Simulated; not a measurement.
## Free carriers and the phonons of SnTe (Fm-3m)

Aim: how far do free carriers move the optical modes of SnTe (Fm-3m)?

Calculated with an electronic-structure code; DFT LDA, scalar-relativistic, plane waves, PAW; PAW set soft_1.

The database entry behind the starting cell differs from later determinations by our own check (about 0.3 % short), so it need not match the best structure at ambient conditions.

## Step 1: Set-up

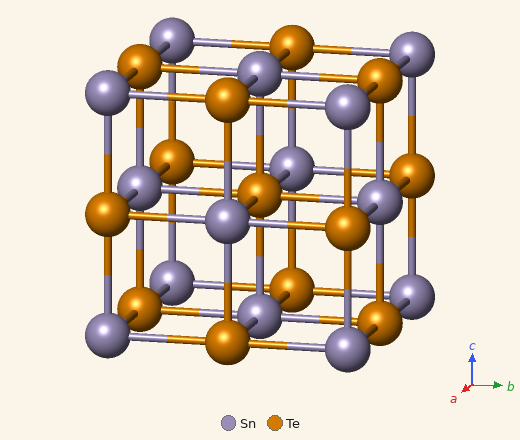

The starting structure, seen slightly off an axis (tin purple, tellurium orange). This picture shows the conventional cell, with its axes. Some periodic images of atoms are drawn too.

Structure file:

```cif
data_structure
_symmetry_space_group_name_H-M 'P 1'
_symmetry_Int_Tables_number 1
_cell_length_a 4.4560
_cell_length_b 4.4560
_cell_length_c 4.4560
_cell_angle_alpha 60.000
_cell_angle_beta 60.000
_cell_angle_gamma 60.000
_cell_volume 62.56
loop_
_atom_site_label
_atom_site_type_symbol
_atom_site_fract_x
_atom_site_fract_y
_atom_site_fract_z
_atom_site_occupancy
Sn1 Sn 0.00000 0.00000 0.00000 1
Te2 Te 0.50000 0.50000 0.50000 1
```

## Step 2: Bringing the structure to rest

The cell and atoms are relaxed, since residual forces and stress would shift the frequencies.

Contents of input.yaml:

```yaml
crystal:
  lattice:
    - [0.0, 3.15085, 3.15085]
    - [3.15085, 0.0, 3.15085]
    - [3.15085, 3.15085, 0.0]
  atoms:
    - { symbol: Sn, position: [0.0, 0.0, 0.0] }
    - { symbol: Te, position: [0.5, 0.5, 0.5] }
kpoints:
  mp_grid: { grid: [10, 10, 10] }
hamiltonian:
  xc: lda
  pseudopotentials: { kind: paw, paw: { folder: soft_1 }, xc_functional: pbe }
scf:
  occupations: { method: gaussian, width: 0.01 }
output:
  forces: true
  stress: true
  eigenvalues: true
relax:
  adjacent_minimum: "off"
  f_tol: 0.005
  max_steps: 80
  cell: { stress_tol: 0.05 }
```

Run with:

```
> dft run input.yaml --threads 8 --pin off --max-ram 16384MiB --backend cpu --events-out ev --progress --plain --runs-dir out
```

Numbers of over 12 decimals in the logs are rounded to 6 here.

Output:

```text
Engine: dft, aarch64-unknown-linux-gnu
Pseudopotentials: kind: paw
Pseudopotential: Sn, paw, valence charge 14, recommended cutoff 420 eV (normal), soft_1/Sn.paw
Pseudopotential: Te, paw, valence charge 16, recommended cutoff 420 eV (normal), soft_1/Te.paw
Functional definition: SPW92
  exchange = slater_x
  correlation = pw_c
Crystal: 2 atoms, lattice volume = 62.562 Å³
Basis set: ecut = 420 eV, 1243 PW (Γ)
Bands: 19, of which v1, the nominal top of the filled ones, is band 15 counted from 1 (14 counted from 0)
Symmetry: 48 space group operations
Space group: Fm-3m (ITA 225), of the structure as read, at distance tolerance 4.0e-5 Å
k-points: 47 of 1000
Non-local potential: Sn, projectors of the file, l = 0: 2, l = 1: 2, l = 2: 2, l = 3: 1
Non-local potential: Te, projectors of the file, l = 0: 2, l = 1: 2, l = 2: 2, l = 3: 1
PAW form: soft (Blöchl's): semilocal exchange-correlation on the pseudo side does not see the compensation charge
PAW frozen core: Sn, regenerated for the run's functional, and the local potential with it (the file was generated under x = pbe(κ = 0.804, μ = 0.219515), c = pbe(β = 0.066725))
PAW frozen core: Te, regenerated for the run's functional, and the local potential with it (the file was generated under x = pbe(κ = 0.804, μ = 0.219515), c = pbe(β = 0.066725))
PAW one-centre angular grid: Sn, 590 points (default); XC on 64 Gauss nodes
PAW one-centre angular grid: Te, 590 points (default); XC on 64 Gauss nodes
Initial density: superposition of atomic densities (chi_scale 0.1, normalization cell, long waves kept (reshape's long-wave potential 0.00 eV rms))
Initial wavefunctions: pseudopotential atomic-orbital guess
Functional: x = slater, c = lda
SCF iter   1: F=—  HF=-12707.416637 eV  |F-HF|=—  |Δ(HF+E_count)|=         —  Δρ=1.06e-2  dr2=7.94e-2  ethr=3.10e-3  ⟨swp⟩=7.5  Hψ=5309  notcnv=0
preconditioner: auto → none  [insulator: Δε(μ)=0.094 eV  Ē_g=8.695 eV  σ=0.010 eV  W_gap=1.00  n_scr=14 (ndim 8)  ℏωp=14.8 eV  f_vac=0.000  D(μ)=0.00/eV (n_scr^D=0)  ε∞_Penn≈3.9]
SCF iter   2: F=—  HF=-12707.402854 eV  |F-HF|=—  |Δ(HF+E_count)|=   1.38e-2  Δρ=5.01e-3  dr2=1.89e-2  ethr=2.65e-4  ⟨swp⟩=2.1  Hψ=1541  notcnv=0
SCF iter   3: F=—  HF=-12707.400839 eV  |F-HF|=—  |Δ(HF+E_count)|=   2.01e-3  Δρ=3.91e-4  dr2=5.73e-5  ethr=6.31e-5  ⟨swp⟩=3.1  Hψ=1469  notcnv=0
SCF iter   4: F=—  HF=-12707.400880 eV  |F-HF|=—  |Δ(HF+E_count)|=   4.07e-5  Δρ=1.37e-4  dr2=4.40e-6  ethr=1.91e-7  ⟨swp⟩=2.1  Hψ=1675  notcnv=0
SCF iter   5: F=—  HF=-12707.400880 eV  |F-HF|=—  |Δ(HF+E_count)|=   1.36e-7  Δρ=2.19e-5  dr2=2.65e-7  ethr=1.47e-8  ⟨swp⟩=2.0  Hψ=1595  notcnv=0
SCF iter   6: F=-12707.400880 eV  HF=-12707.400880 eV  |F-HF|=2.02e-8  |Δ(HF+E_count)|=   1.71e-7  Δρ=5.10e-6  dr2=1.23e-8  ethr=3.33e-10  ⟨swp⟩=6.6  Hψ=4552  notcnv=0
SCF 1 converged in 6 iterations: F = -12707.400880 eV  dr2 = 1.23e-8
  greatest PAW one-centre occupation: 0.999 electrons in one spin orbital (limit 2), on the Te atom at site 1 (counted from 0), in its partial waves of l = 2
relax step   1: F+E_penalty+E_count = -12707.40087974 eV  Δ(F+E_penalty+E_count) = +0.000e0 eV  max|allowed force component| = 2.005e-29 eV/Å  Δτ_max = 0.0000 Å  P = -1.497 GPa  Ω = 62.562 Å³  (6 SCF iters, dr2 threshold 1.00e-7 eV, accepted)
Crystal: 2 atoms, lattice volume = 59.871 Å³
Basis set: ecut = 420 eV, 1211 PW (Γ)
Initial density: handed on by an earlier stage of this run
Initial wavefunctions: those handed on with the density
iter 1 solved again at ethr=5.54e-6 eV; its pass at ethr=3.10e-3 eV (dr2=1.66e-3 eV) is discarded
SCF iter   1: F=—  HF=-12707.409730 eV  |F-HF|=—  |Δ(HF+E_count)|=         —  Δρ=1.20e-3  dr2=1.67e-3  ethr=5.54e-6  ⟨swp⟩=2.7  Hψ=6496  notcnv=0
preconditioner: auto → none  [insulator: Δε(μ)=0.237 eV  Ē_g=8.862 eV  σ=0.010 eV  W_gap=1.00  n_scr=14 (ndim 8)  ℏωp=15.2 eV  f_vac=0.003  D(μ)=0.00/eV (n_scr^D=0)  ε∞_Penn≈3.9]
SCF iter   2: F=—  HF=-12707.409338 eV  |F-HF|=—  |Δ(HF+E_count)|=   3.92e-4  Δρ=5.88e-4  dr2=3.64e-4  ethr=5.54e-6  ⟨swp⟩=2.0  Hψ=1093  notcnv=0
SCF iter   3: F=—  HF=-12707.409257 eV  |F-HF|=—  |Δ(HF+E_count)|=   8.14e-5  Δρ=5.02e-5  dr2=1.52e-6  ethr=1.21e-6  ⟨swp⟩=2.0  Hψ=1268  notcnv=0
SCF iter   4: F=—  HF=-12707.409257 eV  |F-HF|=—  |Δ(HF+E_count)|=   1.02e-7  Δρ=1.16e-5  dr2=3.44e-8  ethr=5.06e-9  ⟨swp⟩=2.1  Hψ=1366  notcnv=0
iter 5 did not close the SCF: its close was put off for the readings that it lacked (scf_convergence_deferred on its scf_iter line)
SCF iter   5: F=-12707.409257 eV  HF=-12707.409257 eV  |F-HF|=6.84e-9  |Δ(HF+E_count)|=   1.38e-8  Δρ=2.59e-6  dr2=6.19e-9  ethr=1.15e-10  ⟨swp⟩=2.2  Hψ=1423  notcnv=0
SCF iter   6: F=-12707.409257 eV  HF=-12707.409257 eV  |F-HF|=4.00e-11  |Δ(HF+E_count)|=   3.21e-9  Δρ=3.53e-7  dr2=6.73e-11  ethr=2.06e-11  ⟨swp⟩=2.1  Hψ=3179  notcnv=0
SCF 2 converged in 6 iterations: F = -12707.409257 eV  dr2 = 6.73e-11
relax step   2: F+E_penalty+E_count = -12707.40925671 eV  Δ(F+E_penalty+E_count) = -8.377e-3 eV  max|allowed force component| = 8.382e-30 eV/Å  Δτ_max = 0.0000 Å  P = +0.641 GPa  Ω = 59.871 Å³  energy of the carried Pulay correction = +4.559e-4 eV  (6 SCF iters, dr2 threshold 2.00e-7 eV, accepted)
Crystal: 2 atoms, lattice volume = 60.653 Å³
iter 1 solved again at ethr=6.60e-7 eV; its pass at ethr=3.10e-3 eV (dr2=1.98e-4 eV) is discarded
SCF iter   1: F=—  HF=-12707.410622 eV  |F-HF|=—  |Δ(HF+E_count)|=         —  Δρ=3.64e-4  dr2=1.53e-4  ethr=6.60e-7  ⟨swp⟩=3.0  Hψ=6535  notcnv=0
preconditioner: auto → none  [insulator: Δε(μ)=0.195 eV  Ē_g=8.803 eV  σ=0.010 eV  W_gap=1.00  n_scr=14 (ndim 8)  ℏωp=15.1 eV  f_vac=0.006  D(μ)=0.00/eV (n_scr^D=0)  ε∞_Penn≈3.9]
SCF iter   2: F=—  HF=-12707.410587 eV  |F-HF|=—  |Δ(HF+E_count)|=   3.53e-5  Δρ=1.75e-4  dr2=3.21e-5  ethr=5.09e-7  ⟨swp⟩=1.1  Hψ=899  notcnv=0
iter 3 did not close the SCF: its close was put off for the readings that it lacked (scf_convergence_deferred on its scf_iter line)
SCF iter   3: F=-12707.410579 eV  HF=-12707.410579 eV  |F-HF|=8.94e-9  |Δ(HF+E_count)|=   7.54e-6  Δρ=1.58e-5  dr2=5.50e-8  ethr=1.07e-7  ⟨swp⟩=2.0  Hψ=1065  notcnv=0
iter 4 did not close the SCF: its close was put off for the readings that it lacked (scf_convergence_deferred on its scf_iter line)
SCF iter   4: F=-12707.410579 eV  HF=-12707.410579 eV  |F-HF|=2.26e-10  |Δ(HF+E_count)|=   3.04e-8  Δρ=4.97e-6  dr2=7.57e-9  ethr=1.83e-10  ⟨swp⟩=2.6  Hψ=1631  notcnv=0
iter 5 did not close the SCF: its close was put off for the readings that it lacked (scf_convergence_deferred on its scf_iter line)
SCF iter   5: F=-12707.410579 eV  HF=-12707.410579 eV  |F-HF|=7.04e-10  |Δ(HF+E_count)|=   3.02e-9  Δρ=8.41e-7  dr2=7.99e-10  ethr=2.52e-11  ⟨swp⟩=2.0  Hψ=1598  notcnv=0
SCF iter   6: F=-12707.410579 eV  HF=-12707.410579 eV  |F-HF|=8.37e-11  |Δ(HF+E_count)|=  2.29e-10  Δρ=2.54e-7  dr2=9.63e-11  ethr=2.66e-12  ⟨swp⟩=1.0  Hψ=2700  notcnv=0
SCF 3 converged in 6 iterations: F = -12707.410579 eV  dr2 = 9.63e-11
relax step   3: F+E_penalty+E_count = -12707.41057932 eV  Δ(F+E_penalty+E_count) = -1.323e-3 eV  max|allowed force component| = 5.443e-29 eV/Å  Δτ_max = 0.0000 Å  P = -0.035 GPa  Ω = 60.653 Å³  energy of the carried Pulay correction = +3.200e-4 eV  (6 SCF iters, dr2 threshold 2.00e-7 eV, accepted)
Initial wavefunctions: pseudopotential atomic-orbital guess (no wavefunctions were taken with the density)
iter 1 solved again at ethr=3.78e-7 eV; its pass at ethr=3.10e-3 eV (dr2=1.13e-4 eV) is discarded
SCF iter   1: F=—  HF=-12707.410271 eV  |F-HF|=—  |Δ(HF+E_count)|=         —  Δρ=3.01e-5  dr2=1.02e-7  ethr=3.78e-7  ⟨swp⟩=3.0  Hψ=7804  notcnv=0
eigensolver tolerance schedule: the retry pair's looser diagonalisation over-reported the residual by 1107.41 of it (diagonalisation noise at 0.16 of the residual, at the tolerance the schedule requests for it); recorded, not acted on — ethr = c·dr2/N_el stays at c = 1.0e-1
preconditioner: auto → none  [insulator: Δε(μ)=0.196 eV  Ē_g=8.802 eV  σ=0.010 eV  W_gap=1.00  n_scr=14 (ndim 8)  ℏωp=15.1 eV  f_vac=0.004  D(μ)=0.00/eV (n_scr^D=0)  ε∞_Penn≈3.9]
SCF iter   2: F=—  HF=-12707.410271 eV  |F-HF|=—  |Δ(HF+E_count)|=   4.07e-7  Δρ=1.33e-5  dr2=1.78e-8  ethr=3.41e-10  ⟨swp⟩=2.1  Hψ=1610  notcnv=0
SCF iter   3: F=—  HF=-12707.410271 eV  |F-HF|=—  |Δ(HF+E_count)|=   5.78e-9  Δρ=2.68e-6  dr2=6.66e-10  ethr=5.93e-11  ⟨swp⟩=2.4  Hψ=1580  notcnv=0
SCF iter   4: F=—  HF=-12707.410271 eV  |F-HF|=—  |Δ(HF+E_count)|=  5.42e-10  Δρ=3.60e-7  dr2=3.22e-11  ethr=2.22e-12  ⟨swp⟩=2.1  Hψ=1559  notcnv=0
iter 5 did not close the SCF: its close was put off for the readings that it lacked (scf_convergence_deferred on its scf_iter line)
SCF iter   5: F=-12707.410271 eV  HF=-12707.410271 eV  |F-HF|=0.00e0  |Δ(HF+E_count)|=  3.64e-12  Δρ=5.02e-8  dr2=1.14e-12  ethr=1.00e-12  ⟨swp⟩=1.0  Hψ=893  notcnv=0
SCF iter   6: F=-12707.410271 eV  HF=-12707.410271 eV  |F-HF|=0.00e0  |Δ(HF+E_count)|=    0.00e0  Δρ=7.60e-9  dr2=1.85e-14  ethr=1.00e-12  ⟨swp⟩=4.5  Hψ=3686  notcnv=0
SCF 4 converged in 6 iterations: F = -12707.410271 eV  dr2 = 1.85e-14
relax step   4: F+E_penalty+E_count = -12707.41027129 eV  Δ(F+E_penalty+E_count) = +3.080e-4 eV  max|allowed force component| = 4.917e-29 eV/Å  Δτ_max = 0.0000 Å  P = -0.036 GPa  Ω = 60.653 Å³  stress off target by 3.64e-2 GPa  SCF on the basis re-selected at this cell (its energy is not comparable with the rows above)  (6 SCF iters)
basis re-selected at this cell: Δ(F+E_penalty+E_count) = +3.080e-4 eV, ΔP = -0.002 GPa vs the last step (what re-selecting the basis moved, of the pressure what is left beyond the Pulay correction that the steps carried, after the strain that the cell walked since its last selection, with what the two solves' SCF thresholds leave and, on support functions, any second-order correction that the steps lacked; it is no m [...]
SCF converged after 6 iterations
Free energy (F): -12707.410271 eV
Harris-Foulkes:  -12707.410271 eV  (|F-HF|=0.00e0)
Internal energy: -12707.410271 eV  (E = F + TS)
E sigma→0 (E₀):  -12707.410271 eV
Fermi energy:    9.866454 eV
--- Per-component energies (eV) ---
  E_band       = -348.634300
  E_kinetic    = 341.859791
  E_local      = -2645.106822  (includes V_loc(G=0)·N_el)
  E_nonlocal   = 221.394432
  E_hartree    = 1319.916752
  E_xc         = -247.653275
  E_vxc        = -184.388753  (∫ρ·V_xc dr)
  E_paw        = -8743.051164  (= ΣΔE_a)
  E_vpaw       = -722.226802  (= ΣTr[D̂ρ^β])
  E_aug_tail   = 0.000349  (compensation charges beyond the density's cutoff)
  E_ewald      = -2955.873868
  E_core_change = 1.103533  (= ΣΔE_core)
  E_smearing   = -0.000000  (= −TS)
  E_closure    = 0.000000  (closes the sum)
  Σ components = -12707.410271   (vs F -12707.410271, Δ=0.00e0)
--- Forces (eV/Å), atoms counted from 1 ---
  atom   1  Sn    -0.00000000     0.00000000     0.00000000
  atom   2  Te     0.00000000     0.00000000    -0.00000000
  max |Σ_I F_I| component: 8.68e-29 eV/Å
--- Stress (GPa, compression-positive) ---
       -0.036376      -0.000000      -0.000000
       -0.000000      -0.036376      -0.000000
       -0.000000      -0.000000      -0.036376
  P = ⅓ Tr σ = -0.0364 GPa (-0.364 kbar)
--- Band table (eV; the first three rows and the last of 47) ---
  k-point 0: bands = [... 11 lower, 5.1161, 7.6415, 7.6415, 7.6415, 13.1979, 13.1979, 13.1979, 14.6239]
  k-point 1: bands = [... 11 lower, 4.6008, 7.6567, 7.6567, 8.0124, 12.7221, 12.7221, 12.7401, 14.5285]
  k-point 2: bands = [... 11 lower, 3.5740, 7.7099, 7.7099, 8.6176, 11.8293, 11.8293, 11.8826, 14.6717]
  k-point 46: bands = [... 11 lower, 2.3554, 4.5791, 5.1374, 8.4824, 11.2619, 13.7288, 15.1598, 15.5438]
--- Relaxed structure (3 steps of the walk, 3 accepted, 1 SCFs on fresh bases) ---
  F+E_penalty+E_count = -12707.41027129 eV   max|allowed force component| = 4.917e-29 eV/Å   (the final SCF, on the basis selected at the relaxed cell)
  cell:  # Å, volume = 60.6529 Å³
    - [0, 3.118463, 3.118463]
    - [3.118463, 0, 3.118463]
    - [3.118463, 3.118463, 0]
  atoms:
    - { symbol: Sn, position: [0, 0, 0] }
    - { symbol: Te, position: [0.500000, 0.500000, 0.500000] }
```

Run time: 2 s. Hardware: 8 threads of Arm Neoverse V2, shared host; peak memory 0.4 GiB; 13 s of CPU time.

Step by step:

| step | energy less that of the first step (eV) | largest force component (eV/Å) | pressure (GPa) | volume (Å³) |
| --- | --- | --- | --- | --- |
| 1 | 0.0000 | 0.0000 | -1.50 | 62.56 |
| 2 | -0.0084 | 0.0000 | 0.64 | 59.87 |
| 3 | -0.0097 | 0.0000 | -0.03 | 60.65 |
| 4* | -0.0094 | 0.0000 | -0.04 | 60.65 |

Relaxation steps marked * repeat the geometry before them on a plane-wave basis chosen anew for their cell, so energy and pressure can jump there.

The run keeps the 48 symmetry operations that it works with, so distortions that break them were not tested.

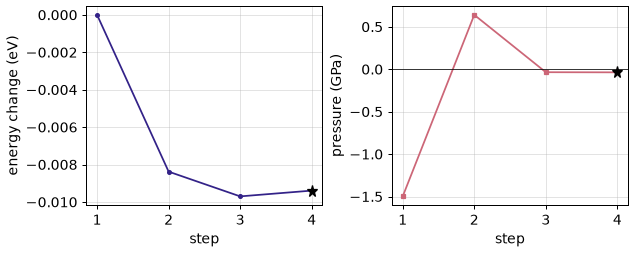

Energy and pressure along the relaxation. Stars mark steps on a basis chosen anew.

```
conventional cell, symmetrised  before  after  change
                         a (Å)   6.302  6.237  -1.0 %
                         b (Å)   6.302  6.237  -1.0 %
                         c (Å)   6.302  6.237  -1.0 %
              volume (Å³/atom)   31.28  30.33  -3.1 %
```

Final coordinates:

```
Sn Te
1.0
     0.00000    3.11846    3.11846
     3.11846    0.00000    3.11846
     3.11846    3.11846    0.00000
Sn Te
1 1
Direct
  0.00000 0.00000 0.00000
  0.50000 0.50000 0.50000
```

Numbers from this step:

```yaml
pressure: -0.03638 GPa
gap_on_the_k_mesh: 0.1962 eV
volume_per_atom: 30.33 Å³
```

In this step the volume went from 31.28 to 30.33 Å³/atom.

## Step 3: Tight relaxation

Phonons need small forces and stress, so the relaxation is finished with tight tolerances on 12×12×12 k points.

input.yaml, the sections that differ from step 2:

```yaml
crystal:
  lattice:
    - [0.0, 3.1184625024, 3.1184625024]
    - [3.1184625024, 0.0, 3.1184625024]
    - [3.1184625024, 3.1184625024, 0.0]
  atoms:
    - { symbol: Sn, position: [0.0, 0.0, 0.0] }
    - { symbol: Te, position: [0.5, 0.5, 0.5] }
kpoints:
  mp_grid: { grid: [12, 12, 12] }
relax:
  adjacent_minimum: "off"
  f_tol: 0.001
  max_steps: 60
  cell: { stress_tol: 0.01 }
# hamiltonian, scf, output: as in step 2
```

Output:

```text
[...]
Crystal: 2 atoms, lattice volume = 60.653 Å³
Basis set: ecut = 420 eV, 1243 PW (Γ)
Bands: 19, of which v1, the nominal top of the filled ones, is band 15 counted from 1 (14 counted from 0)
Symmetry: 48 space group operations
[...]
k-points: 72 of 1728
[...]
k-point 71: bands = [... 11 lower, 2.2951, 4.8490, 4.8490, 9.0360, 10.6562, 14.4889, 14.4889, 16.0013]
--- Relaxed structure (3 steps of the walk, 3 accepted, 1 SCFs on fresh bases) ---
[...]
cell:  # Å, volume = 60.6169 Å³
    - [0, 3.117845, 3.117845]
    - [3.117845, 0, 3.117845]
    - [3.117845, 3.117845, 0]
  atoms:
    - { symbol: Sn, position: [0, 0, 0] }
    - { symbol: Te, position: [0.5, 0.5, 0.5] }
[key lines of the parts left out:]
SCF converged after 9 iterations
Free energy (F): -12707.410450 eV
Fermi energy:    9.876848 eV
P = ⅓ Tr σ = -0.0001 GPa (-0.001 kbar)
```

Run time: 2.8 s. Hardware: 8 threads; peak memory 0.43 GiB.

Little changed from the start: no atom moved by 0.005 Å and no cell edge by 0.1 %.

Numbers from this step:

* pressure: -5.84e-5 GPa
* gap on the k-mesh: 0.1982 eV
* volume per atom: 30.31 Å³

The forces vanish by symmetry and the pressure is 0.000 GPa, within the tolerances set. The cell now holds 30.31 Å³/atom.

## Step 4: Ground state of a member: no carriers

The cell of the neutral crystal is kept with no carriers. The bands are sampled on 30×30×30 points with Fermi-Dirac filling of 0.03 eV.

input.yaml, the sections that differ from step 3:

```yaml
crystal:
  lattice:
    - [0.0, 3.1178452154, 3.1178452154]
    - [3.1178452154, 0.0, 3.1178452154]
    - [3.1178452154, 3.1178452154, 0.0]
  atoms:
    - { symbol: Sn, position: [0.0, 0.0, 0.0] }
    - { symbol: Te, position: [0.5, 0.5, 0.5] }
kpoints:
  mp_grid: { grid: [30, 30, 30] }
scf:
  occupations: { method: fermi_dirac, width: 0.03 }
# hamiltonian, output: as in step 3
# relax: removed
```

Output:

```text
[...]
Crystal: 2 atoms, lattice volume = 60.617 Å³
Basis set: ecut = 420 eV, 1243 PW (Γ)
Bands: 19, of which v1, the nominal top of the filled ones, is band 15 counted from 1 (14 counted from 0)
Symmetry: 48 space group operations
[...]
k-points: 752 of 27000
[...]
SCF iter   1: F=—  HF=-12707.424080 eV  |F-HF|=—  |Δ(HF+E_count)|=         —  Δρ=1.07e-2  dr2=7.40e-2  ethr=3.10e-3  ⟨swp⟩=7.6  Hψ=86884  notcnv=0
[...]
SCF iter   6: F=-12707.410234 eV  HF=-12707.410234 eV  |F-HF|=6.07e-9  |Δ(HF+E_count)|=   3.88e-7  Δρ=4.44e-6  dr2=6.77e-9  ethr=3.33e-10  ⟨swp⟩=4.6  Hψ=72937  notcnv=0
SCF 1 converged in 6 iterations: F = -12707.410234 eV  dr2 = 6.77e-9
[...]
SCF converged after 6 iterations
Free energy (F): -12707.410234 eV
[...]
Internal energy: -12707.410189 eV  (E = F + TS)
E sigma→0 (E₀):  -12707.410211 eV
Entropy (-TS):   -0.000045 eV (-0.022 meV/atom)
Fermi energy:    9.787923 eV
[...]
--- Stress (GPa, compression-positive) ---
        0.010018      -0.000000      -0.000000
        0.000000       0.010018       0.000000
        0.000000      -0.000000       0.010018
  P = ⅓ Tr σ = 0.0100 GPa (0.100 kbar)
--- Band table (eV; the first three rows and the last of 752) ---
  k-point 0: bands = [... 11 lower, 5.1299, 7.6504, 7.6504, 7.6504, 13.2099, 13.2099, 13.2099, 14.6326]
  k-point 1: bands = [... 11 lower, 5.0634, 7.6520, 7.6520, 7.7009, 13.1478, 13.1478, 13.1503, 14.6138]
  k-point 2: bands = [... 11 lower, 4.8798, 7.6570, 7.6570, 7.8362, 12.9775, 12.9775, 12.9866, 14.5723]
  k-point 751: bands = [... 11 lower, 2.3038, 4.7572, 4.9453, 8.9568, 10.7449, 14.2403, 14.7306, 15.8358]
```

Wall time 4.9 s (8 threads); peak memory 0.9 GiB; 36 s of CPU time.

Reading the cycles: dr2 is the Hartree energy of the density residual (eV), the measure of convergence; HF is the Harris–Foulkes estimate of the energy, which meets the free energy F at convergence.

The forces vanish by symmetry.

(Part 1 of 2 ends here.)

[Logs are printed without paths, hosts, clocks, repeated set-up lines and the standing remarks that a program may print on its own settings, such as how far it seeks lower states.]

[Hosts, paths, dates, database ids (printed as entryN), source tags and the programs' standing remarks are cut or masked in the printed files.]
